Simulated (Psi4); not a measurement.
Single-point calculation, with input and output: SiH3OF

- system: SiH3OF, SMILES O[SiH2]F
- method: HF/def2-SVP, RHF (Psi4 1.11)

The geometry comes from this level: PBE0-D4/def2-TZVP.

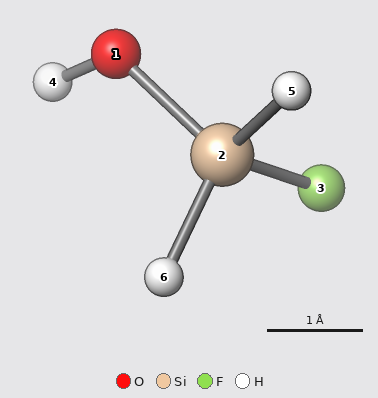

The structure as given in the input (ball-and-stick view, seen at a tilt; atoms are numbered from 1 in the order of the input). Bond lengths as drawn: F–Si 1.60 Å, H–O 0.96 Å, H–Si 1.47 to 1.48 Å and O–Si 1.63 Å.

### Input (fh3osi.py)
```python
import psi4

psi4.set_memory('1600 MB')
psi4.set_num_threads(1)
psi4.core.set_output_file('output.dat', False)

molecule = psi4.geometry("""
0 1
O     -0.853500    -0.209200    -0.924100
Si     0.378300    -0.009300     0.123900
F      0.180800    -0.922800     1.417800
H     -1.714200     0.150200    -0.705600
H      1.595600    -0.458500    -0.575800
H      0.455100     1.385600     0.617600
symmetry c1
""")

psi4.set_options({
    'puream': True,
    'scf_type': 'direct',
    'ints_tolerance': 1e-10,
    'maxiter': 60,
})

energy_value, wavefunction = psi4.energy("scf/def2-SVP", return_wfn=True)
print(f'total energy {energy_value:.8f} hartree = {energy_value * 27.211386:.5f} eV')
```

Run on 1 thread of Intel Xeon (Granite Rapids), 12 GiB of memory available, shared host.

Launched with:
```bash
python fh3osi.py
```

### The program's output
```
=> Loading Basis Set <=

    Name: DEF2-SVP
    Role: ORBITAL
    Keyword: BASIS

         ---------------------------------------------------------
                                   SCF
                              RHF Reference
                        1 Threads,   1525 MiB Core
         ---------------------------------------------------------

  ==> Geometry <==

    Molecular point group: c1
    Full point group: C1

    Geometry (in Angstrom), charge = 0, multiplicity = 1:

       Center              X                  Y                   Z               Mass
    ------------   -----------------  -----------------  -----------------  -----------------
         O           -0.864198837733     0.094651915981    -1.150672808417    15.994914619570
         SI           0.367601162267     0.294551915981    -0.102672808417    27.976926534650
         F            0.170101162267    -0.618948084019     1.191227191583    18.998403162730
         H           -1.724898837733     0.454051915981    -0.932172808417     1.007825032230
         H            1.584901162267    -0.154648084019    -0.802372808417     1.007825032230
         H            0.444401162267     1.689451915981     0.391027191583     1.007825032230

  Running in c1 symmetry.

  Rotational constants: A =      0.80657  B =      0.24856  C =      0.20704 [cm^-1]
  Rotational constants: A =  24180.35773  B =   7451.51440  C =   6206.79182 [MHz]
  Nuclear repulsion =  119.528429804854525

  Charge       = 0
  Multiplicity = 1
  Electrons    = 34
  Nalpha       = 17
  Nbeta        = 17

  ==> Algorithm <==

  SCF Algorithm Type is DIRECT.
  DIIS enabled.
  MOM disabled.
  Fractional occupation disabled.
  Guess Type is SAD.
  Energy threshold   = 1.00e-06
  Density threshold  = 1.00e-06
  Integral threshold = 1.00e-10

  ==> Primary Basis <==

  Basis Set: DEF2-SVP
    Blend: DEF2-SVP
    Number of shells: 29
    Number of basis functions: 61
    Number of Cartesian functions: 64
    Spherical Harmonics?: true
    Max angular momentum: 2

   => Loading Basis Set <=

    Name: (DEF2-SVP AUX)
    Role: JKFIT
    Keyword: DF_BASIS_SCF

  Starting with a DF guess...

  ==> Integral Setup <==

  DFHelper Memory: AOs need 0.011 GiB; user supplied 1.118 GiB.
  SCF_SUBTYPE=INCORE selected. In-core MEM_DF algorithm will be used.
  Using in-core AOs.

  ==> MemDFJK: Density-Fitted J/K Matrices <==

    J tasked:                   Yes
    K tasked:                   Yes
    wK tasked:                   No
    Memory [MiB]:              1144
    Algorithm:                 Core
    Schwarz Cutoff:           1E-10
    Mask sparsity (%):       0.7525
    Fitting Condition:        1E-10

   => Auxiliary Basis Set <=

  Basis Set: (DEF2-SVP AUX)
    Blend: DEF2-UNIVERSAL-JKFIT
    Number of shells: 106
    Number of basis functions: 336
    Number of Cartesian functions: 401
    Spherical Harmonics?: true
    Max angular momentum: 4

  Minimum eigenvalue in the overlap matrix is 2.2531280521E-02.
  Reciprocal condition number of the overlap matrix is 5.4414447412E-03.
    Using symmetric orthogonalization.

  ==> Pre-Iterations <==

  SCF Guess: Superposition of Atomic Densities via on-the-fly atomic UHF (no occupation information).

   -------------------------
    Irrep   Nso     Nmo
   -------------------------
     A         61      61
   -------------------------
    Total      61      61
   -------------------------

  ==> Iterations <==

                           Total Energy        Delta E     RMS |[F,P]|

   @DF-RHF iter SAD:  -464.01655900223136   -4.64017e+02   0.00000e+00
   @DF-RHF iter   1:  -464.75872072930559   -7.42162e-01   7.73853e-03 ADIIS/DIIS
   @DF-RHF iter   2:  -464.82225884722698   -6.35381e-02   4.69926e-03 ADIIS/DIIS
   @DF-RHF iter   3:  -464.85035374099493   -2.80949e-02   4.61262e-04 ADIIS/DIIS
   @DF-RHF iter   4:  -464.85091575667121   -5.62016e-04   8.35589e-05 DIIS
   @DF-RHF iter   5:  -464.85093328756102   -1.75309e-05   3.13061e-05 DIIS
   @DF-RHF iter   6:  -464.85093538171827   -2.09416e-06   9.74970e-06 DIIS
   @DF-RHF iter   7:  -464.85093568127797   -2.99560e-07   1.66782e-06 DIIS
   @DF-RHF iter   8:  -464.85093569631300   -1.50350e-08   2.96407e-07 DIIS

  DF guess converged.

  ==> DirectJK: Integral-Direct J/K Matrices <==

    J tasked:                  Yes
    K tasked:                  Yes
    wK tasked:                  No
    Integrals threads:           1
    Screening Type:           CSAM
    Screening Cutoff:        1E-10
    Incremental Fock:           No

   @RHF iter   9:  -464.85106929314060   -4.64851e+02   2.69740e-06 DIIS
   @RHF iter  10:  -464.85106930497801   -1.18374e-08   4.68552e-07 DIIS
  Energy and wave function converged.

  ==> Post-Iterations <==

    Orbital Energies [Eh]
    ---------------------

    Doubly Occupied:

       1A    -68.825040     2A    -26.275100     3A    -20.569150
       4A     -6.187215     5A     -4.299698     6A     -4.298330
       7A     -4.297206     8A     -1.559696     9A     -1.342365
      10A     -0.789565    11A     -0.716229    12A     -0.669853
      13A     -0.669159    14A     -0.608790    15A     -0.558268
      16A     -0.533335    17A     -0.478092

    Virtual:

      18A      0.161479    19A      0.188313    20A      0.219709
      21A      0.258698    22A      0.277774    23A      0.323344
      24A      0.460936    25A      0.611801    26A      0.628174
      27A      0.640552    28A      0.684612    29A      0.709554
      30A      0.719091    31A      0.903474    32A      1.070606
      33A      1.094615    34A      1.119142    35A      1.277674
      36A      1.324589    37A      1.409509    38A      1.431446
      39A      1.565467    40A      1.571139    41A      1.589157
      42A      1.705493    43A      1.768004    44A      1.838970
      45A      1.879050    46A      1.938491    47A      1.987304
      48A      2.070140    49A      2.339327    50A      2.480335
      51A      2.561890    52A      3.051724    53A      3.219112
      54A      3.319000    55A      3.444258    56A      3.471823
      57A      3.550513    58A      3.568682    59A      3.588713
      60A      3.965964    61A      4.073570

    Final Occupation by Irrep:
              A
    DOCC [    17 ]
    NA   [    17 ]
    NB   [    17 ]

  @RHF Final Energy:  -464.85106930497801

   => Energetics <=

    Nuclear Repulsion Energy =            119.5284298048545253
    One-Electron Energy =                -883.4048006833882027
    Two-Electron Energy =                 299.0253015735556232
    Total Energy =                       -464.8510693049780116

Computation Completed

Properties will be evaluated at   0.000000,   0.000000,   0.000000 [a0]

Properties computed using the SCF density matrix

 Multipole Moments:

 ------------------------------------------------------------------------------------
     Multipole            Electronic (a.u.)      Nuclear  (a.u.)        Total (a.u.)
 ------------------------------------------------------------------------------------

 L = 1.  Multiply by 2.5417464519 to convert [e a0] to [Debye]
 Dipole X            :         -0.4478287            0.1287650           -0.3190637
 Dipole Y            :         -1.8180805            2.4552553            0.6371748
 Dipole Z            :          2.2662488           -2.3910241           -0.1247754
 Magnitude           :                                                    0.7234378

 ------------------------------------------------------------------------------------

	total time  =          1 seconds =       0.02 minutes
```

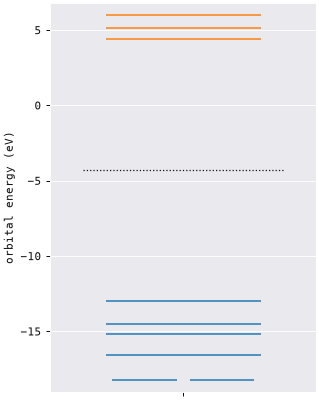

Orbital energies near the frontier; the dotted line parts filled from empty levels, and levels within 0.02 eV of each other stand side by side. Highest filled −13.01 eV, lowest empty 4.39 eV, 17.40 eV apart.

### Summary

| quantity | value |
| --- | --- |
| outcome | converged |
| total energy | −464.851069 hartree |
| basis functions | 61 |
| HOMO | −13.01 eV |
| LUMO | 4.39 eV |
| dipole moment | 1.84 D |
| wall time | 1.5 s |
| peak memory | 0.2 GiB |
